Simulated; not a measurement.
Run report: NaYbS$_{2}$, single-point calculation (part 1 of 3)

The run: single-point calculation of NaYbS$_{2}$ (R-3m, 8 atoms in the cell). Method and program: DFT PBE+U, scalar-relativistic, plane waves, PAW, Ueff = 6 eV on Yb f, spin-polarised.

It belongs to a series of runs on one base structure; here: coarse mesh, to find the state of the open shells. Figures and captions count atoms from 1; the log counts them from 0 in places.

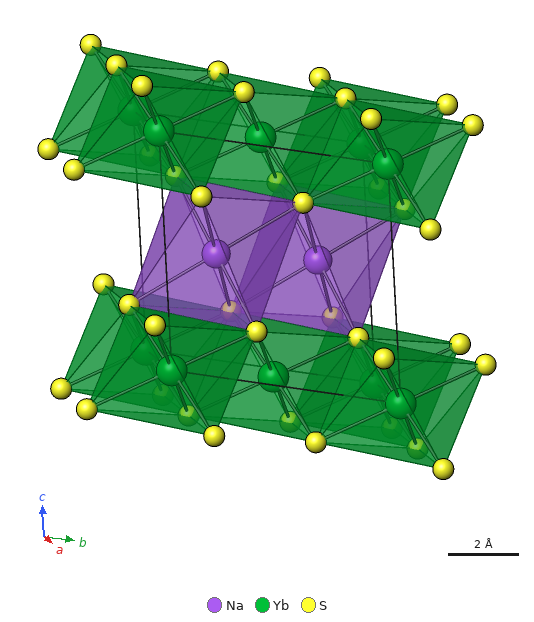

Fig. 1: The structure as given in the input (polyhedral view of the reduced cell, seen slightly off an axis; polyhedra are completed across the faces of the cell).

Input file
```yaml
crystal:
  lattice:
    - [1.9742231586, 1.1398182721, 6.6069815345]
    - [-1.9742231586, 1.1398182721, 6.6069815345]
    - [0.0, -4.5592730882, 13.213963069]
  atoms:
    - { symbol: Na, position: [0.5, 0.5, 0.25] }
    - { symbol: Yb, position: [0.0, 0.0, 0.0], spin: 1.0 }
    - { symbol: S, position: [0.2591259524, 0.2591259524, 0.1295629762] }
    - { symbol: S, position: [0.7408740476, 0.7408740476, 0.3704370238] }
    - { symbol: Na, position: [0.5, 0.5, 0.75] }
    - { symbol: Yb, position: [0.0, 0.0, 0.5], spin: -1.0 }
    - { symbol: S, position: [0.2591259524, 0.2591259524, 0.6295629762] }
    - { symbol: S, position: [0.7408740476, 0.7408740476, 0.8704370238] }
basis:
  ecutwfc: 420
  ecutrho_ratio: 4
kpoints:
  mp_grid: { grid: [4, 4, 2] }
hamiltonian:
  xc: pbe
  hubbard: { sites: [{ species: Yb, l: f, u_eff: 6.0 }] }
scf:
  occupations: { method: gaussian, width: 0.05 }
output:
  forces: true
  stress: true
  eigenvalues: true
  populations: true
  hubbard: { sites: [{ species: Yb, l: f }] }
  write_density: true
  write_potential: true
  elf: true
  volumetric_format: npy
magnetization:
  spin_polarized: true
```

Run on 2 threads of Arm Neoverse V2, 24 GiB of memory available, shared host.

Run as:
```bash
dft run input.yaml --threads 2 --pin off --max-ram 2662MiB --backend cpu --events-out ev --progress --plain --runs-dir out
```

Output
```
Na: projections on atomic orbitals take those of the free atom [He] 2s2 2p6 3s1, of charge +0.00 (hamiltonian.pseudopotentials.projection_atoms); the dataset's partial waves leave at most 1.8e-8 of an orbital's norm unspanned inside its sphere
Yb: projections on atomic orbitals take those of the free atom [Kr 4d10] 4f14 5s2 5p6 5d0 6s2, of charge +0.00 (hamiltonian.pseudopotentials.projection_atoms); the dataset's partial waves leave at most 1.5e-4 of an orbital's norm unspanned inside its sphere
S: projections on atomic orbitals take those of the free atom [Ne] 3s2 3p4, of charge +0.00 (hamiltonian.pseudopotentials.projection_atoms); the dataset's partial waves leave at most 1.6e-7 of an orbital's norm unspanned inside its sphere
Engine: dft, aarch64-unknown-linux-gnu
Pseudopotentials: kind: paw
Pseudopotential: Na, paw, valence charge 9, recommended cutoff 420 eV (normal), Na.paw
Pseudopotential: Yb, paw, valence charge 24, recommended cutoff 420 eV (normal), Yb.paw
Pseudopotential: S, paw, valence charge 6, recommended cutoff 420 eV (normal), S.paw
Functional definition: PBE
  parameter kappa = 0.804
  parameter beta = 0.06672455060314922
  exchange = pbe_x(kappa = kappa, mu = beta*pi^2/3)
  correlation = pbe_c(beta = beta)
Crystal: 8 atoms, lattice volume = 178.409 Å³
Basis set: ecut = 420 eV, 3489 PW (Γ), exchange–correlation on 96×96×192 points (8 copies of the dense FFT grid, shifted against one another)
Bands: 58, of which v1, the nominal top of the filled ones, is band 45 counted from 1 (44 counted from 0)
Symmetry: 4 space group operations
Space group: C2/m (ITA 12), of the structure as read, at distance tolerance 5.6e-5 Å
Magnetic group: BNS 12.63 (UNI 70), of the structure as read, at distance tolerance 5.6e-5 Å
k-points: 14 of 32
Non-local potential: Na, projectors of the file, l = 0: 3, l = 1: 2, l = 2: 1
Non-local potential: Yb, projectors of the file, l = 0: 3, l = 1: 2, l = 2: 2, l = 3: 3
Non-local potential: S, projectors of the file, l = 0: 2, l = 1: 2, l = 2: 2
PAW form: soft (Blöchl's): semilocal exchange-correlation on the pseudo side does not see the compensation charge
PAW one-centre angular grid: Na, 110 points (default); XC on 64 Gauss nodes
PAW one-centre angular grid: Yb, 590 points (default); XC on 64 Gauss nodes
PAW one-centre angular grid: S, 110 points (default); XC on 64 Gauss nodes
Initial density: superposition of atomic densities (chi_scale 0.1, normalization cell, long waves kept (reshape's long-wave potential 0.14 eV rms))
Starting magnetic order: antiferromagnet; a translation exchanges its spin sublattices: spin-degenerate at every k-point
Initial wavefunctions: pseudopotential atomic-orbital guess
Functional: x = pbe(κ = 0.804, μ = 0.2195149727645171), c = pbe(β = 0.06672455060314922)
SCF iter   1: F=—  HF=-34181.937296 eV  |F-HF|=—  |Δ(HF+E_count)|=         —  Δρ=3.28e-2 (↑3.28e-2 ↓3.28e-2)  dr2=1.00e1  dr2_m=4.92e-3  M=0.000 μB ∫|m|=1.919 μB  β_m=0.30  ethr=3.10e-3  ⟨swp⟩=6.3  Hψ=6406  notcnv=0  defer=21
preconditioner: auto → Resta (q_TF=auto, 2.434 Å⁻¹)  ε∞=4.7  [insulator: Δε(μ)=0.258 eV  Ē_g=12.039 eV  σ=0.050 eV  W_gap=0.92  n_scr=46 (ndim 8)  ℏωp=23.3 eV  f_vac=0.000  D(μ)=0.30/eV (n_scr^D=0)  ε∞_Penn≈4.7]
spin=Collinear: Resta preconditioning applied to the charge; magnetization (m = ρ↑ − ρ↓) channel mixes plain (no charge-response kernel on spin).
SCF iter   2: F=—  HF=-34181.631931 eV  |F-HF|=—  |Δ(HF+E_count)|=   3.05e-1  Δρ=1.72e-2 (↑1.72e-2 ↓1.72e-2)  dr2=3.15e0  dr2_m=1.13e-2  M=0.000 μB ∫|m|=1.862 μB  β_m=0.38  ethr=3.10e-3  ⟨swp⟩=2.6  Hψ=3323  notcnv=0
SCF iter   3: F=—  HF=-34181.617324 eV  |F-HF|=—  |Δ(HF+E_count)|=   1.46e-2  Δρ=1.26e-2 (↑1.25e-2 ↓1.26e-2)  dr2=1.50e0  dr2_m=1.13e-2  M=0.000 μB ∫|m|=1.994 μB  β_m=0.44  ethr=3.10e-3  ⟨swp⟩=3.2  Hψ=3016  notcnv=0  defer=2
SCF iter   4: F=—  HF=-34181.852137 eV  |F-HF|=—  |Δ(HF+E_count)|=   2.35e-1  Δρ=4.21e-3 (↑4.19e-3 ↓4.21e-3)  dr2=8.35e-2  dr2_m=6.45e-3  M=-0.000 μB ∫|m|=2.023 μB  β_m=0.59  ethr=1.67e-3  ⟨swp⟩=3.7  Hψ=3497  notcnv=0
SCF iter   5: F=—  HF=-34181.874442 eV  |F-HF|=—  |Δ(HF+E_count)|=   2.23e-2  Δρ=1.33e-3 (↑1.33e-3 ↓1.33e-3)  dr2=1.50e-2  dr2_m=3.53e-5  M=0.000 μB ∫|m|=1.994 μB  β_m=0.77  ethr=9.28e-5  ⟨swp⟩=3.3  Hψ=3592  notcnv=0
SCF iter   6: F=—  HF=-34181.886893 eV  |F-HF|=—  |Δ(HF+E_count)|=   1.25e-2  Δρ=9.58e-4 (↑9.44e-4 ↓9.58e-4)  dr2=6.54e-3  dr2_m=4.86e-4  M=-0.000 μB ∫|m|=1.979 μB  β_m=0.88  ethr=1.67e-5  ⟨swp⟩=2.2  Hψ=3050  notcnv=0
SCF iter   7: F=—  HF=-34181.900733 eV  |F-HF|=—  |Δ(HF+E_count)|=   1.38e-2  Δρ=9.95e-4 (↑9.95e-4 ↓9.41e-4)  dr2=5.02e-3  dr2_m=8.76e-4  M=0.000 μB ∫|m|=1.956 μB  β_m=0.94  ethr=7.26e-6  ⟨swp⟩=2.1  Hψ=2837  notcnv=0
SCF iter   8: F=—  HF=-34181.902922 eV  |F-HF|=—  |Δ(HF+E_count)|=   2.19e-3  Δρ=3.00e-4 (↑1.21e-4 ↓3.00e-4)  dr2=3.92e-4  dr2_m=1.84e-5  M=-0.000 μB ∫|m|=1.952 μB  β_m=0.73  ethr=5.58e-6  ⟨swp⟩=2.0  Hψ=2918  notcnv=0
SCF iter   9: F=—  HF=-34181.903975 eV  |F-HF|=—  |Δ(HF+E_count)|=   1.05e-3  Δρ=1.22e-4 (↑8.51e-5 ↓1.22e-4)  dr2=5.86e-5  dr2_m=2.50e-6  M=0.000 μB ∫|m|=1.952 μB  β_m=0.63  ethr=4.36e-7  ⟨swp⟩=2.7  Hψ=3314  notcnv=0
SCF iter  10: F=—  HF=-34180.067285 eV  |F-HF|=—  |Δ(HF+E_count)|=         —  Δρ=8.50e-2 (↑7.51e-2 ↓8.50e-2)  dr2=4.59e0  dr2_m=9.62e0  M=0.351 μB ∫|m|=1.222 μB  β_m=0.63  ethr=6.51e-8  ⟨swp⟩=2.0  Hψ=2902  notcnv=0
Mixer restart at iter 10: flushing history
SCF iter  11: F=—  HF=-34182.854208 eV  |F-HF|=—  |Δ(HF+E_count)|=    2.79e0  Δρ=4.78e-2 (↑4.78e-2 ↓2.84e-2)  dr2=1.43e0  dr2_m=2.07e0  M=0.014 μB ∫|m|=1.487 μB  β_m=0.75  ethr=6.51e-8  ⟨swp⟩=11.4  Hψ=10646  notcnv=0
SCF iter  12: F=—  HF=-34187.554611 eV  |F-HF|=—  |Δ(HF+E_count)|=    4.70e0  Δρ=5.55e-2 (↑5.55e-2 ↓2.96e-2)  dr2=1.13e1  dr2_m=3.36e-1  M=0.897 μB ∫|m|=0.958 μB  β_m=0.56  ethr=6.51e-8  ⟨swp⟩=7.2  Hψ=10214  notcnv=0  recentre
SCF iter  13: F=—  HF=-34181.279321 eV  |F-HF|=—  |Δ(HF+E_count)|=    6.28e0  Δρ=2.12e-2 (↑2.12e-2 ↓4.57e-3)  dr2=1.18e0  dr2_m=1.50e-1  M=0.847 μB ∫|m|=1.155 μB  β_m=0.78  ethr=6.51e-8  ⟨swp⟩=9.5  Hψ=10360  notcnv=0
SCF iter  14: F=—  HF=-34181.288071 eV  |F-HF|=—  |Δ(HF+E_count)|=   8.75e-3  Δρ=1.84e-2 (↑7.33e-3 ↓1.84e-2)  dr2=9.99e-1  dr2_m=1.16e-1  M=0.146 μB ∫|m|=1.017 μB  β_m=0.61  ethr=6.51e-8  ⟨swp⟩=6.1  Hψ=7010  notcnv=0
SCF iter  15: F=—  HF=-34181.161267 eV  |F-HF|=—  |Δ(HF+E_count)|=   1.27e-1  Δρ=1.50e-2 (↑2.90e-3 ↓1.50e-2)  dr2=5.38e-1  dr2_m=9.02e-2  M=0.043 μB ∫|m|=1.041 μB  β_m=0.42  ethr=6.51e-8  ⟨swp⟩=5.8  Hψ=7929  notcnv=0
SCF iter  16: F=—  HF=-34181.282720 eV  |F-HF|=—  |Δ(HF+E_count)|=   1.21e-1  Δρ=7.20e-3 (↑4.30e-3 ↓7.20e-3)  dr2=1.47e-1  dr2_m=2.07e-2  M=0.085 μB ∫|m|=0.965 μB  β_m=0.61  ethr=6.51e-8  ⟨swp⟩=6.6  Hψ=8847  notcnv=0
SCF iter  17: F=—  HF=-34181.198227 eV  |F-HF|=—  |Δ(HF+E_count)|=   8.45e-2  Δρ=9.66e-3 (↑9.66e-3 ↓5.71e-3)  dr2=3.26e-1  dr2_m=1.94e-2  M=0.060 μB ∫|m|=0.780 μB  β_m=0.79  ethr=6.51e-8  ⟨swp⟩=6.5  Hψ=8600  notcnv=0
SCF iter  18: F=—  HF=-34181.245833 eV  |F-HF|=—  |Δ(HF+E_count)|=   4.76e-2  Δρ=2.88e-3 (↑2.54e-3 ↓2.88e-3)  dr2=3.43e-2  dr2_m=4.63e-3  M=0.160 μB ∫|m|=0.832 μB  β_m=0.84  ethr=6.51e-8  ⟨swp⟩=6.4  Hψ=8444  notcnv=0
SCF iter  19: F=—  HF=-34181.255074 eV  |F-HF|=—  |Δ(HF+E_count)|=   9.24e-3  Δρ=3.91e-3 (↑1.12e-3 ↓3.91e-3)  dr2=2.23e-2  dr2_m=9.22e-3  M=0.242 μB ∫|m|=0.728 μB  β_m=0.92  ethr=6.51e-8  ⟨swp⟩=3.9  Hψ=4793  notcnv=0
SCF iter  20: F=—  HF=-34181.257125 eV  |F-HF|=—  |Δ(HF+E_count)|=   2.05e-3  Δρ=3.44e-3 (↑7.98e-4 ↓3.44e-3)  dr2=1.62e-2  dr2_m=7.15e-3  M=0.284 μB ∫|m|=0.692 μB  β_m=0.24  ethr=6.51e-8  ⟨swp⟩=3.5  Hψ=3823  notcnv=0
SCF iter  21: F=—  HF=-34181.259614 eV  |F-HF|=—  |Δ(HF+E_count)|=   2.49e-3  Δρ=2.20e-3 (↑7.39e-4 ↓2.20e-3)  dr2=8.33e-3  dr2_m=2.93e-3  M=0.318 μB ∫|m|=0.658 μB  β_m=0.63  ethr=6.51e-8  ⟨swp⟩=3.9  Hψ=4335  notcnv=0
SCF iter  22: F=—  HF=-34181.262825 eV  |F-HF|=—  |Δ(HF+E_count)|=   3.21e-3  Δρ=1.91e-3 (↑1.91e-3 ↓1.16e-3)  dr2=1.87e-3  dr2_m=3.73e-3  M=0.496 μB ∫|m|=0.623 μB  β_m=0.71  ethr=6.51e-8  ⟨swp⟩=4.1  Hψ=5708  notcnv=0
SCF iter  23: F=—  HF=-34181.268243 eV  |F-HF|=—  |Δ(HF+E_count)|=   5.42e-3  Δρ=4.73e-3 (↑4.08e-3 ↓4.73e-3)  dr2=1.54e-3  dr2_m=3.16e-2  M=0.721 μB ∫|m|=0.727 μB  β_m=0.52  ethr=6.51e-8  ⟨swp⟩=3.0  Hψ=3734  notcnv=0  recentre
SCF iter  24: F=—  HF=-34181.267397 eV  |F-HF|=—  |Δ(HF+E_count)|=   8.46e-4  Δρ=4.67e-3 (↑4.10e-3 ↓4.67e-3)  dr2=1.37e-3  dr2_m=3.13e-2  M=0.696 μB ∫|m|=0.702 μB  β_m=0.52  ethr=6.51e-8  ⟨swp⟩=2.4  Hψ=2876  notcnv=0
SCF iter  25: F=—  HF=-34181.272319 eV  |F-HF|=—  |Δ(HF+E_count)|=   4.92e-3  Δρ=5.69e-3 (↑5.20e-3 ↓5.69e-3)  dr2=1.26e-3  dr2_m=4.84e-2  M=0.823 μB ∫|m|=0.830 μB  β_m=0.76  ethr=6.51e-8  ⟨swp⟩=3.4  Hψ=3858  notcnv=0
SCF iter  26: F=—  HF=-34181.279753 eV  |F-HF|=—  |Δ(HF+E_count)|=   7.43e-3  Δρ=6.47e-3 (↑5.80e-3 ↓6.47e-3)  dr2=1.89e-3  dr2_m=6.13e-2  M=0.997 μB ∫|m|=1.004 μB  β_m=0.06  ethr=6.51e-8  ⟨swp⟩=3.0  Hψ=3669  notcnv=0
SCF iter  27: F=—  HF=-34181.283456 eV  |F-HF|=—  |Δ(HF+E_count)|=   3.70e-3  Δρ=6.55e-3 (↑5.62e-3 ↓6.55e-3)  dr2=6.60e-3  dr2_m=6.00e-2  M=1.078 μB ∫|m|=1.088 μB  β_m=0.04  ethr=6.51e-8  ⟨swp⟩=3.1  Hψ=3874  notcnv=0
SCF iter  28: F=—  HF=-34181.288535 eV  |F-HF|=—  |Δ(HF+E_count)|=   5.08e-3  Δρ=7.61e-3 (↑6.32e-3 ↓7.61e-3)  dr2=5.49e-3  dr2_m=7.90e-2  M=1.184 μB ∫|m|=1.195 μB  β_m=0.32  ethr=6.51e-8  ⟨swp⟩=3.0  Hψ=4025  notcnv=0
SCF iter  29: F=—  HF=-34181.282927 eV  |F-HF|=—  |Δ(HF+E_count)|=   5.61e-3  Δρ=9.35e-3 (↑7.99e-3 ↓9.35e-3)  dr2=4.44e-3  dr2_m=1.22e-1  M=1.076 μB ∫|m|=1.087 μB  β_m=0.39  ethr=6.51e-8  ⟨swp⟩=3.3  Hψ=3895  notcnv=0
SCF iter  30: F=—  HF=-34181.276705 eV  |F-HF|=—  |Δ(HF+E_count)|=   6.22e-3  Δρ=5.88e-3 (↑5.69e-3 ↓5.88e-3)  dr2=1.17e-3  dr2_m=5.44e-2  M=0.960 μB ∫|m|=0.968 μB  β_m=0.23  ethr=6.51e-8  ⟨swp⟩=4.0  Hψ=4526  notcnv=0
SCF iter  31: F=—  HF=-34181.291239 eV  |F-HF|=—  |Δ(HF+E_count)|=   1.45e-2  Δρ=8.43e-3 (↑7.07e-3 ↓8.43e-3)  dr2=4.65e-3  dr2_m=9.79e-2  M=1.290 μB ∫|m|=1.306 μB  β_m=0.32  ethr=6.51e-8  ⟨swp⟩=3.9  Hψ=4691  notcnv=0
SCF iter  32: F=—  HF=-34181.292357 eV  |F-HF|=—  |Δ(HF+E_count)|=   1.12e-3  Δρ=3.63e-3 (↑2.92e-3 ↓3.63e-3)  dr2=4.40e-3  dr2_m=1.70e-2  M=1.294 μB ∫|m|=1.307 μB  β_m=0.79  ethr=6.51e-8  ⟨swp⟩=4.0  Hψ=4997  notcnv=0
SCF iter  33: F=—  HF=-34181.294670 eV  |F-HF|=—  |Δ(HF+E_count)|=   2.31e-3  Δρ=5.90e-3 (↑3.71e-3 ↓5.90e-3)  dr2=1.63e-2  dr2_m=3.48e-2  M=1.437 μB ∫|m|=1.492 μB  β_m=0.57  ethr=6.51e-8  ⟨swp⟩=5.8  Hψ=6426  notcnv=0  recentre
SCF iter  34: F=—  HF=-34181.313308 eV  |F-HF|=—  |Δ(HF+E_count)|=   1.86e-2  Δρ=2.60e-3 (↑9.87e-4 ↓2.60e-3)  dr2=8.88e-3  dr2_m=4.62e-3  M=1.417 μB ∫|m|=1.437 μB  β_m=0.63  ethr=6.51e-8  ⟨swp⟩=5.2  Hψ=6113  notcnv=0
Initial density: handed on by an earlier stage of this run
```

The PBE+U single point behind this (8 atoms in its input) took 4.4 min (wall time) on 2 threads of Arm Neoverse V2. The machine was shared, and the program was a development build.
